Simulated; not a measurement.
CO···SO2 (SMILES [C-]#[O+].O=S=O)

Input

```
crystal:
  periodic: [false, false, false]
  atoms:
    - {symbol: C, position_ang: [-0.285940, -0.068407, -1.768944]}
    - {symbol: O, position_ang: [-0.228646, 0.281389, -2.833508]}
    - {symbol: O, position_ang: [-0.761910, 0.751204, 1.702924]}
    - {symbol: S, position_ang: [-0.076225, -0.487402, 1.491577]}
    - {symbol: O, position_ang: [1.352722, -0.476684, 1.407951]}
basis:
  gaussian: {orbitals: "def2-TZVPPD.json"}
hamiltonian: {xc: pbe0, dispersion: d4}
output: {orbitals: {seedname: orbitals}}
```

Run with:

```sh
dft run in.yaml --threads 4 --pin off --events-out ev --progress --plain --max-ram 9574MiB
```

Geometry: PBE0-D4/def2-TZVP.

Level of theory: RKS PBE0-D4/def2-TZVPPD.

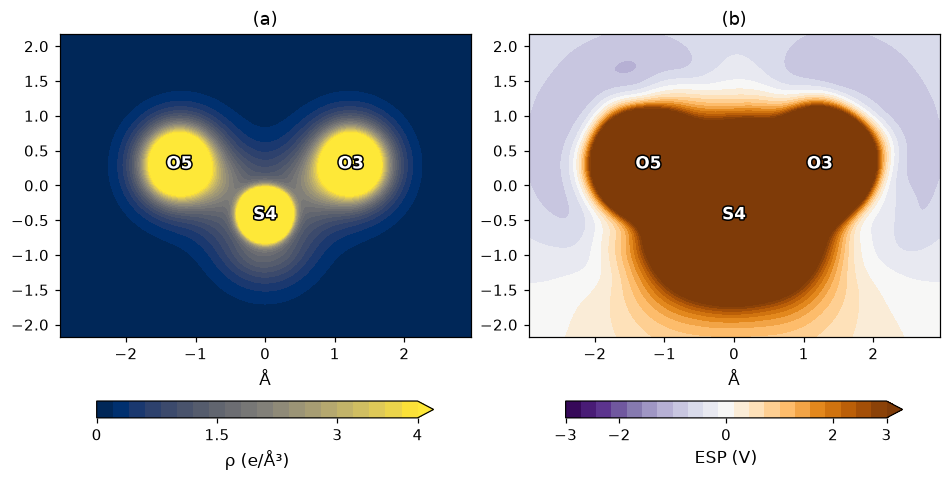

Figure 1. (a) total electron density; (b) molecular electrostatic potential on the plane of atoms O3, S4 and O5.

Interpret the plot.

The plane passes through O and S nuclei.
S–O (1.43 Å): ρ is about 2.4 e/Å³ halfway.
Outside the dense part of the complex the potential is most negative (−1.0 V) near O3 and O5.

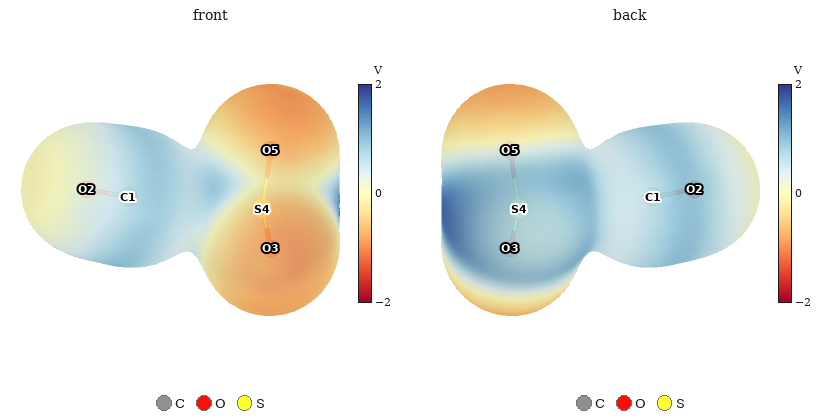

Figure 2. The molecular electrostatic potential painted on the density surface at 0.002 e/bohr³, seen from the front and from behind; red is negative and blue positive.

Which sites attract a positive test charge, and which a negative one?

A positive charge is drawn to the negative regions and a negative charge to the positive ones. The most negative region (about −0.9 V) lies over O3 and O5, the most positive (about +1.7 V) over S4.

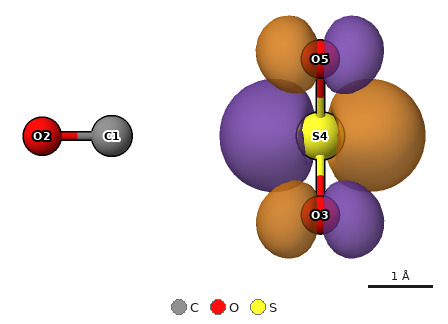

Figure 3. The LUMO at ±0.15 Å⁻³ᐟ² (orange and purple are the two phases), seen across its widest extent.

Describe this orbital and give its energy.

By Hirshfeld shares it lies mainly on S4 (about 55 %), O3 (about 20 %) and O5 (about 20 %). Its energy is −3.27 eV.

Run time: the PBE0-D4/def2-TZVPPD run behind this (5 atoms in its input) took 1.8 s of wall time on 4 threads of Arm Neoverse V1. The host was shared, and the program was a development build.
